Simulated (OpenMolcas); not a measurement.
**Excited-state calculation of SbH2SF**

System: SbH2SF, SMILES [F][SbH][SH].
Method: CASSCF/def2-TZVP (OpenMolcas 26.06).

The geometry comes from this level: GFN2-xTB.

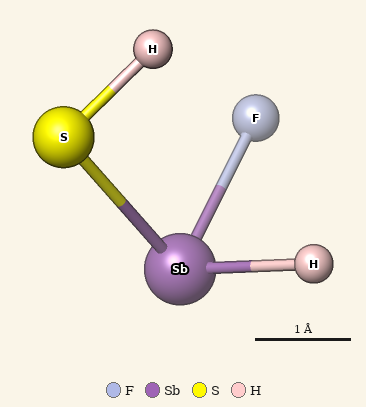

The structure (ball-and-stick view, seen at a tilt). Sticks mark near contacts. Bond lengths as drawn: F–Sb 2.02 Å, H–S 1.32 Å, H–Sb 1.71 Å and S–Sb 2.42 Å.

Input:
```
>>> EXPORT MOLCAS_PRINT=2
&GATEWAY
COORD
5
angstrom
F       -1.164730      -0.706010       1.169990
Sb      -0.500290      -0.886440      -0.727800
S        1.663210       0.041140      -0.186690
H       -1.175370       0.665410      -0.962610
H        1.177170       0.885900       0.707100
BASIS
def2-TZVP
GROUP
NoSym
RICD
&SEWARD
&RASSCF
FILEORB
$CurrDir/step1.ScfOrb
SPIN
1
NACTEL
4 0 0
INACTIVE
23
RAS2
5
CIROOT
2 2 1
ORBLISTING
Nothing
ORBAPPEAR
Compact
```

Hardware: 1 thread of Arm Neoverse V2, 24 GiB of memory available, shared host.

Launched with:
```bash
export MOLCAS_MEM=1860
pymolcas step2.inp > step2.log
```

What the program printed:
```
--- Start Module: gateway ---

                                              &GATEWAY

                       available to each process: 1.9 GB of memory, 1 thread

++    Symmetry information:
      ---------------------

                    Character Table for C1

                             E
                    a        1  x, y, xy, Rz, z, xz, Ry, yz, Rx, I
--

++    Basis set information:
      ----------------------

      Basis set label: F.DEF2-TZVP.........

      Electronic valence basis set:
      ------------------
      Associated Effective Charge   9.000000 au
      Associated Actual Charge      9.000000 au
      Nuclear Model: Point charge

      Shell  nPrim  nBasis  Cartesian Spherical Contaminant
         s      11       5        X
         p       6       3        X
         d       2       2                 X
         f       1       1                 X

      Basis set label: SB.DEF2-TZVP....ECP.....

      Electronic valence basis set:
      ------------------
      Associated Effective Charge  23.000000 au
      Associated Actual Charge     51.000000 au
      Nuclear Model: Point charge

      Shell  nPrim  nBasis  Cartesian Spherical Contaminant
         s      10       6        X
         p       9       5        X
         d       8       3                 X
         f       2       2                 X

      Pseudo Potential specification:
      =======================================

      Number of Core Electrons:  28

      Potential  nTerms
           H       2
         s-H       4
         p-H       6
         d-H       6

      Effective Core Potential specification:
      =======================================

      Basis set label: S.DEF2-TZVP.........

      Electronic valence basis set:
      ------------------
      Associated Effective Charge  16.000000 au
      Associated Actual Charge     16.000000 au
      Nuclear Model: Point charge

      Shell  nPrim  nBasis  Cartesian Spherical Contaminant
         s      14       5        X
         p       9       5        X
         d       3       2                 X
         f       1       1                 X

      Basis set label: H.DEF2-TZVP.........

      Electronic valence basis set:
      ------------------
      Associated Effective Charge   1.000000 au
      Associated Actual Charge      1.000000 au
      Nuclear Model: Point charge

      Shell  nPrim  nBasis  Cartesian Spherical Contaminant
         s       5       3        X
         p       1       1        X
--

++    Molecular structure info:
      -------------------------

                    ************************************************
                    **** Cartesian Coordinates / bohr, angstrom ****
                    ************************************************

     Center  Label                x              y              z                     x              y              z
        1      F1              -2.201021      -1.334166       2.210961             -1.164730      -0.706010       1.169990
        2      SB2             -0.945411      -1.675129      -1.375343             -0.500290      -0.886440      -0.727800
        3      S3               3.143011       0.077743      -0.352793              1.663210       0.041140      -0.186690
        4      H4              -2.221127       1.257443      -1.819069             -1.175370       0.665410      -0.962610
        5      H5               2.224529       1.674108       1.336225              1.177170       0.885900       0.707100

                    ***************************************
                    *    InterNuclear Distances / bohr    *
                    ***************************************

               1 F1            2 SB2           3 S3            4 H4            5 H5
    1 F1       0.000000
    2 SB2      3.815021        0.000000
    3 S3       6.093029        4.564358        0.000000
    4 H4       4.791448        3.228672        5.684685        0.000000
    5 H5       5.422210        5.349627        2.498955        5.467482        0.000000

                    *******************************************
                    *    InterNuclear Distances / angstrom    *
                    *******************************************

               1 F1            2 SB2           3 S3            4 H4            5 H5
    1 F1       0.000000
    2 SB2      2.018822        0.000000
    3 S3       3.224292        2.415354        0.000000
    4 H4       2.535525        1.708539        3.008206        0.000000
    5 H5       2.869310        2.830901        1.322390        2.893267        0.000000
--

            Nuclear Potential Energy            182.87884968 au

--- Stop Module: gateway /rc=_RC_ALL_IS_WELL_ ---

--- Start Module: seward ---

                                              &SEWARD

                       available to each process: 1.9 GB of memory, 1 thread

               SEWARD will generate:
                  Multipole Moment integrals up to order  2
                  Kinetic Energy integrals
                  Nuclear Attraction integrals (point charge)
                  One-Electron Hamiltonian integrals modified with ECP contributions
                  Velocity integrals
                  Pseudo Potential integrals
                  Orbital angular momentum around ( -0.3199  -1.2792  -0.7824 )
                  Velocity quadrupole around ( -0.3199  -1.2792  -0.7824 )
                  RI decomposed two-electron repulsion integrals stored Cholesky style
                   - acCD auxiliary basis
                   - CD Threshold:   1.00E-04

                   Integrals are discarded if absolute value <: 1.00E-14
                   Integral cutoff threshold is set to       <: 1.00E-16

            Nuclear Potential Energy            182.87884968 au

      Basis set specifications :
      Symmetry species         a
      Basis functions          130

--- Stop Module: seward /rc=_RC_ALL_IS_WELL_ ---
--- Module seward spent 2 seconds ---

--- Start Module: rasscf ---

                                              &RASSCF

                       available to each process: 1.9 GB of memory, 1 thread

      Header of the ONEINT file:
      --------------------------

      OrdInt status: non-squared

      Cartesian coordinates in angstrom:
      -----------------------------------------------------
      No.  Label        X            Y            Z
      -----------------------------------------------------
       1   F1        -1.16473000  -0.70601000   1.16999000
       2   SB2       -0.50029000  -0.88644000  -0.72780000
       3   S3         1.66321000   0.04114000  -0.18669000
       4   H4        -1.17537000   0.66541000  -0.96261000
       5   H5         1.17717000   0.88590000   0.70710000
      -----------------------------------------------------
      Nuclear repulsion energy =  182.87884968

++    Wave function specifications:
      -----------------------------

      Number of closed shell electrons          46
      Number of electrons in active shells       4
      Max number of holes in RAS1 space          0
      Max nr of electrons in RAS3 space          0
      Number of inactive orbitals               23
      Number of active orbitals                  5
      Number of secondary orbitals             102
      Spin quantum number                      0.0
      State symmetry                             1
--

++    Orbital specifications:
      -----------------------

      Symmetry species                           1
                                                 a
      Frozen orbitals                            0
      Inactive orbitals                         23
      Active orbitals                            5
      RAS1 orbitals                              0
      RAS2 orbitals                              5
      RAS3 orbitals                              0
      Secondary orbitals                       102
      Deleted orbitals                           0
      Number of basis functions                130
--

++    CI expansion specifications:
      ----------------------------

      Number of CSFs                            50
      Number of spin combinations               55
      Number of determinants                   100
      Number of root(s) required                 2
      Root chosen for geometry opt.              2
      CI roots used                              1     2
      weights                                0.500 0.500
      highest root included in the CI            2
      max. size of the explicit Hamiltonian     50
--

++    Optimization specifications:
      ----------------------------

      RASSCF algorithm: LK RI/DF
      Maximum number of macro iterations       200
      Maximum number of SX iterations          100
      Threshold for RASSCF energy            1.000E-08
      Threshold for max MO rotation          1.000E-01
      Threshold for max BLB element          1.000E-04
      Level shift parameter                  5.000E-01
      Make Quasi-Newton update
--

      The MO-coefficients are taken from the file:
      step1.ScfOrb
      Title: SCF orbitals

      Total molecular charge    0.00

      ************************************************************************************************************************
      *                                            Wave function control section                                             *
      ************************************************************************************************************************

                                         RASSCF iterations: Energy and convergence statistics
                                         ----------------------------------------------------

          iter iter root      energy       change     param      element    value   shift minimum  type update hh:mm:ss
 Nr of preliminary CI iterations:   1
        1   1   46    0  -737.38273236    0.00E+00   2.75E-01*  24  31 1 -2.26E-02*  0.20   0.00    SX    NO    0:00:01
        2   1   32    0  -737.39810018   -1.54E-02*  1.08E-01*  24  31 1 -9.57E-03*  0.20   0.00    SX    NO    0:00:00
        3   1   28    0  -737.40236990   -4.27E-03* -5.71E-02   23  25 1 -6.72E-03*  0.20   0.00    SX    NO    0:00:00
        4   1   18    0  -737.40473822   -2.37E-03* -4.80E-02   23  25 1 -6.41E-03*  0.20   0.00    SX    NO    0:00:00
        5   1   20    0  -737.40616226   -1.42E-03*  1.31E-01*  23  25 1 -5.85E-03*  0.19   2.50    QN   YES    0:00:00
        6   1   20    0  -737.40850335   -2.34E-03*  1.24E-01*  23  25 1 -4.15E-03*  0.19   1.92    QN   YES    0:00:00
        7   1   20    0  -737.40976803   -1.26E-03*  8.95E-02   23  25 1 -2.16E-03*  0.20   1.65    QN   YES    0:00:00
        8   1   19    0  -737.41053058   -7.63E-04*  8.64E-02   24  36 1  2.45E-03*  0.20   1.75    QN   YES    0:00:00
        9   1   18    0  -737.41128639   -7.56E-04* -8.97E-02   22  25 1  2.59E-03*  0.20   1.81    QN   YES    0:00:00
       10   1   18    0  -737.41211009   -8.24E-04* -6.98E-02   22  25 1  2.40E-03*  0.20   1.74    QN   YES    0:00:00
       11   1   18    0  -737.41286581   -7.56E-04* -5.43E-02   26  33 1 -1.63E-03*  0.20   1.80    QN   YES    0:00:00
       12   1   18    0  -737.41340989   -5.44E-04* -4.63E-02   24  36 1 -1.74E-03*  0.20   1.74    QN   YES    0:00:00
       13   1   18    0  -737.41370912   -2.99E-04* -3.57E-02   24  36 1 -1.61E-03*  0.20   1.80    QN   YES    0:00:00
       14   1   17    0  -737.41390757   -1.98E-04*  4.09E-02   26  32 1 -1.07E-03*  0.21   1.86    QN   YES    0:00:00
       15   1   16    0  -737.41406043   -1.53E-04*  4.13E-02   26  32 1 -1.08E-03*  0.21   1.79    QN   YES    0:00:00
       16   1   16    0  -737.41417557   -1.15E-04* -4.22E-02   26  32 1 -7.41E-04*  0.21   1.80    QN   YES    0:00:00
       17   1   15    0  -737.41427045   -9.49E-05* -4.73E-02   24  36 1  7.45E-04*  0.21   1.87    QN   YES    0:00:00
       18   1   15    0  -737.41436189   -9.14E-05* -5.28E-02   24  36 1  6.47E-04*  0.21   1.86    QN   YES    0:00:00
       19   1   15    0  -737.41445289   -9.10E-05* -4.16E-02   26  32 1  8.09E-04*  0.21   1.60    QN   YES    0:00:00
       20   1   15    0  -737.41453178   -7.89E-05*  1.91E-02   26  32 1  9.55E-04*  0.21   1.51    QN   YES    0:00:00
       21   1   15    0  -737.41459827   -6.65E-05* -1.29E-02   23  27 1  9.62E-04*  0.21   1.57    QN   YES    0:00:00
       22   1   15    0  -737.41463970   -4.14E-05* -7.80E-03   23  27 1  6.11E-04*  0.21   1.61    QN   YES    0:00:00
       23   1   14    0  -737.41466539   -2.57E-05*  1.38E-02   26  39 1  4.26E-04*  0.21   1.54    QN   YES    0:00:00
       24   1   14    0  -737.41468385   -1.85E-05* -1.03E-02   26  39 1  3.66E-04*  0.21   1.40    QN   YES    0:00:00
       25   1   14    0  -737.41470224   -1.84E-05*  1.25E-02   23  27 1 -5.21E-04*  0.21   1.36    QN   YES    0:00:00
       26   1   14    0  -737.41471945   -1.72E-05*  1.22E-02   23  27 1 -5.43E-04*  0.21   1.88    QN   YES    0:00:00
       27   1   14    0  -737.41473886   -1.94E-05*  1.13E-02   26  36 1  3.69E-04*  0.21   1.49    QN   YES    0:00:00
       28   1   14    0  -737.41475136   -1.25E-05*  7.89E-03   26  36 1  3.20E-04*  0.21   1.65    QN   YES    0:00:00
       29   1   14    0  -737.41476297   -1.16E-05* -7.15E-03   26  32 1  2.55E-04*  0.21   1.45    QN   YES    0:00:00
       30   1   14    0  -737.41477051   -7.54E-06*  3.96E-03   23  27 1  2.37E-04*  0.21   1.52    QN   YES    0:00:00
       31   1   14    0  -737.41477469   -4.18E-06* -2.88E-03   23  27 1  1.36E-04*  0.21   1.36    QN   YES    0:00:00
       32   1   13    0  -737.41477628   -1.59E-06* -1.24E-03   24  45 1 -7.85E-05   0.21   1.41    QN   YES    0:00:00
       33   1   13    0  -737.41477711   -8.31E-07* -1.26E-03   26  33 1  7.07E-05   0.21   1.43    QN   YES    0:00:00
       34   1   12    0  -737.41477761   -4.95E-07* -9.99E-04   26  33 1  6.31E-05   0.21   1.49    QN   YES    0:00:00
       35   1   12    0  -737.41477796   -3.50E-07*  8.81E-04   26  33 1  4.04E-05   0.21   1.60    QN   YES    0:00:00
       36   1   12    0  -737.41477818   -2.23E-07* -5.79E-04   24  42 1 -2.72E-05   0.21   1.52    QN   YES    0:00:00
       37   1   11    0  -737.41477830   -1.20E-07*  4.81E-04   20 105 1  2.26E-05   0.21   1.52    QN   YES    0:00:00
       38   1   10    0  -737.41477836   -5.83E-08* -2.94E-04   26  45 1  1.38E-05   0.21   1.42    QN   YES    0:00:00
       39   1   10    0  -737.41477838   -2.38E-08* -1.40E-04   24  45 1 -9.49E-06   0.21   1.39    QN   YES    0:00:00
       40   1    9    0  -737.41477839   -8.29E-09  -6.66E-05   21  27 1 -3.94E-06   0.21   1.34    QN   YES    0:00:00
      Convergence after 40 iterations
       41   1    9    0  -737.41477839   -2.49E-09  -6.66E-05   25  29 1 -3.05E-06   0.21   1.34    QN   YES    0:00:00

      ************************************************************************************************************************
                                                      Wave function printout:
                       occupation of active orbitals, and spin coupling of open shells (u,d: Spin up or down)
      ************************************************************************************************************************

      Note: transformation to natural orbitals
      has been made, which may change the order of the CSFs.

      printout of CI-coefficients larger than  0.05 for root  1
      energy=    -737.504910
      conf/sym  11111     Coeff  Weight
             1  22000  -0.97621 0.95299
             2  2ud00  -0.08986 0.00808
             5  u2d00   0.07309 0.00534
             6  u20d0  -0.08099 0.00656
            22  02020   0.07547 0.00570
            28  uu0dd  -0.06787 0.00461

      printout of CI-coefficients larger than  0.05 for root  2
      energy=    -737.324647
      conf/sym  11111     Coeff  Weight
             1  22000   0.08871 0.00787
             2  2ud00  -0.97701 0.95454
             6  u20d0   0.05968 0.00356
             9  20ud0   0.06005 0.00361
            14  ud200  -0.09530 0.00908
            15  udud0   0.05094 0.00260
            26  uudd0   0.06399 0.00410
            33  u0udd  -0.05098 0.00260
            38  0ud20   0.07049 0.00497

      Natural orbitals and occupation numbers for root  1
      sym 1:   1.965865   1.981410   0.001461   0.031329   0.019935

      Natural orbitals and occupation numbers for root  2
      sym 1:   1.973003   1.117259   0.878874   0.021991   0.008873

      ************************************************************************************************************************
      *                                                    Final results                                                     *
      ************************************************************************************************************************

++    Final optimization conditions:
      ------------------------------

      Average CI energy                            -737.41477839
      RASSCF energy for state  2                   -737.32464653
      Super-CI energy                                -0.00000000
      RASSCF energy change                           -0.00000000
      Max change in MO coefficients              -1.266E-04
      Max non-diagonal density matrix element    -6.662E-05
      Maximum BLB matrix element                 -3.052E-06
      (orbital pair  25,  29 in symmetry   1)
      Norm of electronic gradient            1.337E-01
--

      Final state energy(ies):
      ------------------------

::    RASSCF root number  1 Total energy:   -737.50491026
::    RASSCF root number  2 Total energy:   -737.32464653
      Von Neumann Entropy (Root   1) =  0.20557

      Mulliken population analysis for root number:  1
      -----------------------------------------------

++    Molecular charges:
      ------------------

      Mulliken charges per centre
      ---------------------------

                F1      SB2     S3      H4      H5
      Total    9.6053 22.0840 16.4698  1.0470  0.7938

      N-E     -0.6053  0.9160 -0.4698 -0.0470  0.2062

      Total electronic charge=   50.000000

      Total            charge=   -0.000000
--

      Expectation values of various properties for root number:  1
      -----------------------------------------------------------

++    Molecular properties:
      ---------------------

      Charge (e):
                      =   -0.0000
      Dipole Moment (debye):
      Origin of the operator (angstrom)=   -0.1693   -0.6769   -0.4140
                   X= -3.5610E-01               Y= -4.5042E-01               Z= -3.2990E+00           Total=  3.3486E+00
      Quadrupole Moment (debye*angstrom):
      Origin of the operator (angstrom)=   -0.1693   -0.6769   -0.4140
                  XX= -4.6959E+01              XY=  8.3472E-01              XZ=  4.4050E+00              YY= -4.3568E+01
                  YZ=  2.1812E+00              ZZ= -4.7331E+01
      In traceless form (debye*angstrom)
                  XX= -1.5100E+00              XY=  1.2521E+00              XZ=  6.6076E+00              YY=  3.5778E+00
                  YZ=  3.2718E+00              ZZ= -2.0678E+00
--

      Von Neumann Entropy (Root   2) =  1.11613

      Mulliken population analysis for root number:  2
      -----------------------------------------------

++    Molecular charges:
      ------------------

      Mulliken charges per centre
      ---------------------------

                F1      SB2     S3      H4      H5
      Total    9.6131 22.6984 15.8614  1.0239  0.8033

      N-E     -0.6131  0.3016  0.1386 -0.0239  0.1967

      Total electronic charge=   50.000000

      Total            charge=   -0.000000
--

      Expectation values of various properties for root number:  2
      -----------------------------------------------------------

++    Molecular properties:
      ---------------------

      Charge (e):
                      =   -0.0000
      Dipole Moment (debye):
      Origin of the operator (angstrom)=   -0.1693   -0.6769   -0.4140
                   X=  5.2053E+00               Y=  2.4509E+00               Z= -9.9762E-01           Total=  5.8393E+00
      Quadrupole Moment (debye*angstrom):
      Origin of the operator (angstrom)=   -0.1693   -0.6769   -0.4140
                  XX= -4.4576E+01              XY=  1.7239E+00              XZ=  5.7201E+00              YY= -4.3114E+01
                  YZ=  9.5083E-01              ZZ= -5.1191E+01
      In traceless form (debye*angstrom)
                  XX=  2.5763E+00              XY=  2.5858E+00              XZ=  8.5802E+00              YY=  4.7702E+00
                  YZ=  1.4263E+00              ZZ= -7.3465E+00
--

      Average orbitals are written to the RASORB file
      Natural orbitals for root   1 are written to the RASORB.1 file
      Natural orbitals for root   2 are written to the RASORB.2 file
      Spin density orbitals for root   1 are written to the SPDORB.1 file
      Spin density orbitals for root   2 are written to the SPDORB.2 file

--- Stop Module: rasscf /rc=_RC_ALL_IS_WELL_ ---
--- Module rasscf spent 23 seconds ---

.##################.
.# Happy landing! #.
.##################.

    Timing: Wall=26.37 User=25.41 System=0.94
```

Results in brief:

```tsv
quantity	value
outcome	converged
total energy	−737.504910 hartree
CASSCF energy	−737.504910 hartree
basis functions	130
wall time	27 s
peak memory	0.084 GiB
```
